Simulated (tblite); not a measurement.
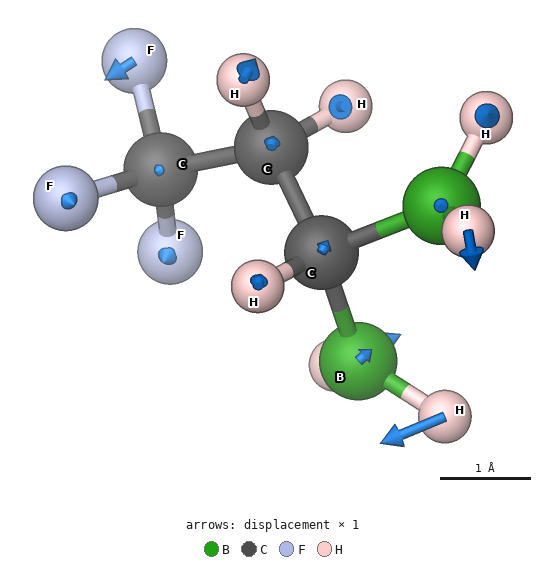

This is a relaxation of C₃H₇B₂F₃. The starting structure is drawn; blue arrows show the displacements, at their true length. The two geometries are superimposed by the best rigid fit.

The picture is a ball-and-stick view, seen from a free direction.

Computed with GFN2-xTB geometry optimisation, gas phase in tblite 0.8.0. 

> What happened in the run?

After 98 geometry steps the energy has fallen by 19.0 kcal/mol. The largest move after the best rigid fit is that of an H atom, 0.82 Å. By element the largest moves are H 0.82 Å, F 0.41 Å, B 0.21 Å, C 0.18 Å. Among the contacts that change: C–F 1.406 → 1.346 Å, B–H 1.215 → 1.167 Å, C–H 1.140 → 1.093 Å, C–C 1.496 → 1.536 Å. Bond angles that change, for instance: B–C–C 105.7° → 114.5°, C–C–H 115.7° → 107.6°, C–C–F 105.9° → 112.1°.

Time and hardware: the GFN2-xTB geometry optimisation behind this (15 atoms in its input) took 0.81 s of wall time on one thread of Arm Neoverse N1, with a peak memory of 0.18 GiB. The host was shared with other jobs, which can slow a run.
